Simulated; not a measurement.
# Rb on the Nb(100) surface

Rb atoms on one face of a Nb(100) slab of five planes, one for every four atoms of the outermost plane. The atoms were relaxed with r²SCAN. Deeper planes are drawn paler.

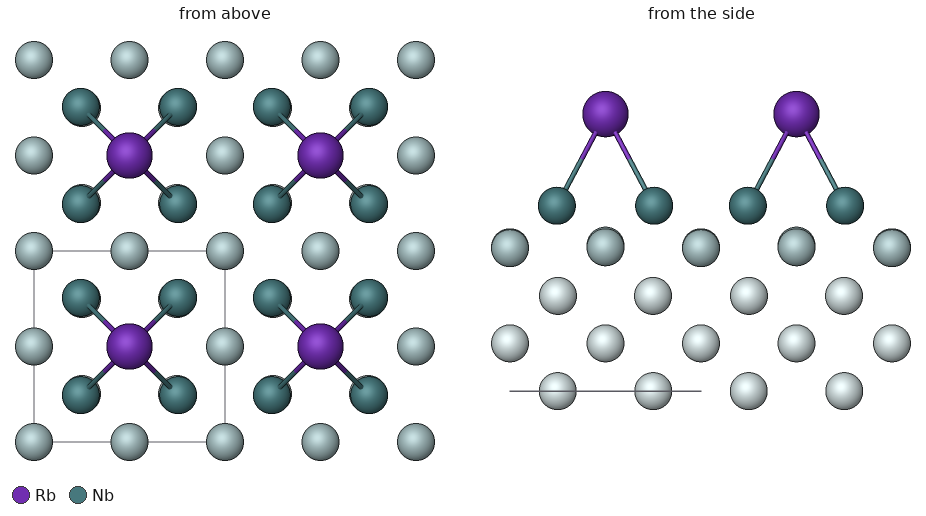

Each Rb sits in a hollow between four atoms, 3.17 Å above the outermost plane of Nb, with Rb–Nb distances of 3.96 Å. Whether another site would be lower in energy isn't told by this run.

Run time: 8.2 min on 4 threads of Arm Neoverse V2, shared host (relaxation of atoms and DOS, r2SCAN, RbNb20, 21 atoms, k-mesh 5×5×1, cutoff 500 eV).
